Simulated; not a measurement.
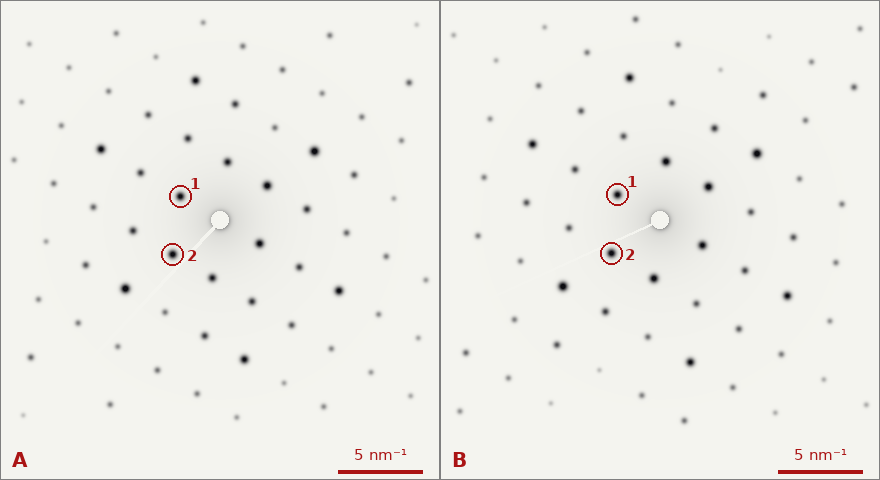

Kinematic electron diffraction patterns (200 kV, B = 0.5 Å², same scale) along [011] of the run's own cell, for the start and the end of one relaxation of Ru2F3 with the program, DFT PBE, scalar-relativistic, plane waves, PAW. k mesh 12×12×8. The start is a generated model structure, and the relaxation ends in the nearest stationary point of its symmetry, not necessarily the ground state. Spot 1 is -1 0 0 and spot 2 is 0 -1 1 in both.

Start structure:

```yaml
crystal:
  lattice:
    - [3.88394, 0.00000, 0.00000]
    - [-1.94197, 3.36359, 0.00000]
    - [0.00000, 0.00000, 5.22463]
  atoms:
    - { symbol: Ru, position: [0.33333, 0.66667, 0.18285] }
    - { symbol: Ru, position: [0.66667, 0.33333, 0.81715] }
    - { symbol: F, position: [0.00000, 0.00000, 0.00000] }
    - { symbol: F, position: [0.33333, 0.66667, 0.64580] }
    - { symbol: F, position: [0.66667, 0.33333, 0.35420] }
```

Q: Which pattern belongs to the start structure, and which to the relaxed one?

A: B is the start: its cell gives d(1) = 3.364 Å, d(2) = 2.828 Å and an angle of 65.1°. A is the relaxed structure, with d(1) = 3.602 Å (+7.1 %), d(2) = 2.845 Å (+0.6 %) and 66.7°.

Q: Name reflections whose intensity changes strongly on relaxation.

A: 1 -3 3 goes from 15 to 3.4 % of the strongest spot; 1 -2 2 goes from 23 to 5.8 % of the strongest spot; 2 -2 2 goes from 7.2 to 23 % of the strongest spot.

Q: Summarise the relaxation behind the change.

A: The volume changed by +1.8 % to 13.90 Å³ an atom; with the mean shift removed, the atoms moved by up to 0.13 Å relative to the cell; the space group stayed P-3m1 (No. 164); the free energy fell by 6.8 meV an atom. Relaxed cell: a = 4.160 Å, b = 4.160 Å, c = 4.638 Å, α = 90.00°, β = 90.00°, γ = 120.00°.

The PBE cell relaxation behind this (5 atoms in its input) took 18 min on one thread of Arm Neoverse V1, with a peak memory of 0.69 GiB. The command was `dft run input.yaml --threads 1 --pin off --max-ram 2560MiB --backend cpu --events-out ev --progress --plain --runs-dir out`. The host was shared with other jobs. The program was a development build.
